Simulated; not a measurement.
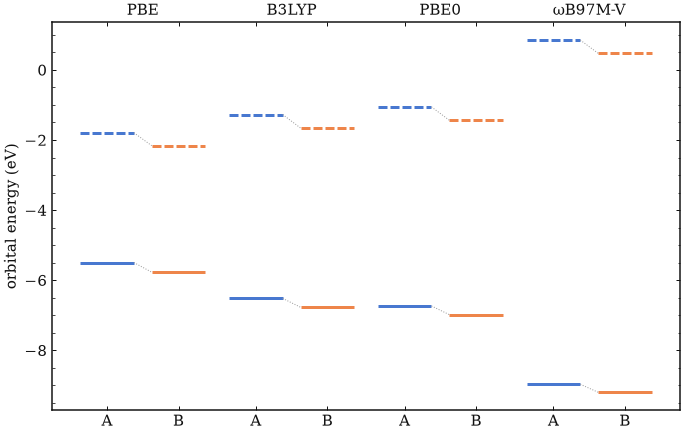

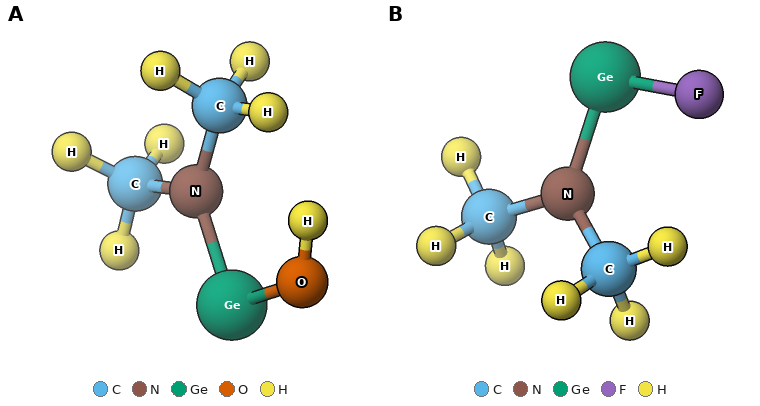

One change: A, C₂H₇GeNO (SMILES C[N](C)[Ge][OH]), becomes B, C₂H₆FGeN (SMILES C[N](C)[Ge][F]). OH on Ge is replaced by F. HOMO (solid) and LUMO (dashed) computed in def2-TZVPP at PBE0-D4/def2-TZVP geometries, both minima by their frequencies, gas phase. Empty levels above zero depend strongly on the basis.

What does the change do to HOMO and LUMO?

PBE: the HOMO falls by 0.28 eV, the LUMO falls by 0.37 eV, and the separation goes from 3.70 to 3.61 eV. B3LYP: the HOMO falls by 0.25 eV, the LUMO falls by 0.38 eV, and the separation goes from 5.25 to 5.11 eV. PBE0: the HOMO falls by 0.25 eV, the LUMO falls by 0.38 eV, and the separation goes from 5.68 to 5.55 eV. ωB97M-V: the HOMO falls by 0.23 eV, the LUMO falls by 0.38 eV, and the separation goes from 9.82 to 9.67 eV.

Do the functionals agree on the effect?

They agree on the direction for both levels; the HOMO shift lies between −0.28 and −0.23 eV and the LUMO shift between −0.38 and −0.37 eV, while the separations themselves differ by up to 6.1 eV between functionals.

Caveats: one conformer of each flexible molecule.
